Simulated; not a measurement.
# Electron bands of As

Two layers of As; a = 3.579 Å in the plane. The bands below were taken from a PBE calculation by the program (a plane-wave cutoff of 420 eV and 6 × 6 × 1 k-points). Dots are the computed points. Zero is the top of the valence band.

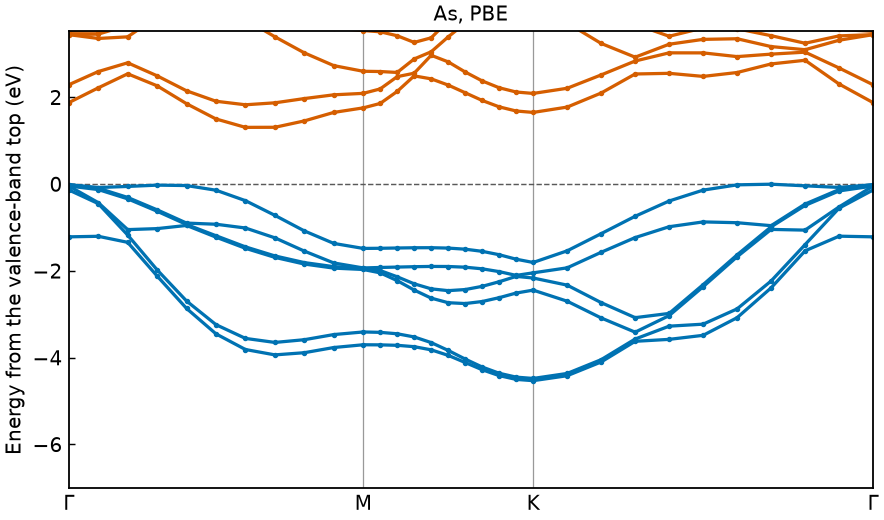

On the lines shown, the highest filled state is between Γ and K (about 30 % of the way from Γ), the lowest empty one between M and Γ (about 40 % of the way from M). The gap between them is 1.31 eV and indirect; the smallest vertical gap is 1.64 eV, between Γ and M (about 50 % of the way from Γ). The uppermost set of filled bands, six in number, spans 4.5 eV on these lines. PBE as a rule gives too small a gap, so the measured one is probably larger. Spin–orbit coupling isn't included.

```
point  highest filled (eV)  lowest empty (eV)  difference (eV)
    Γ                −0.01               1.88             1.89
    M                −1.48               1.76             3.24
    K                −1.80               1.65             3.46
```

Measured cost: 2.5 s on 8 threads of Intel Xeon 6975P-C (Granite Rapids), shared host (SCF and bands, PBE, As, 4 atoms, k-mesh 6×6×1, cutoff 420 eV).
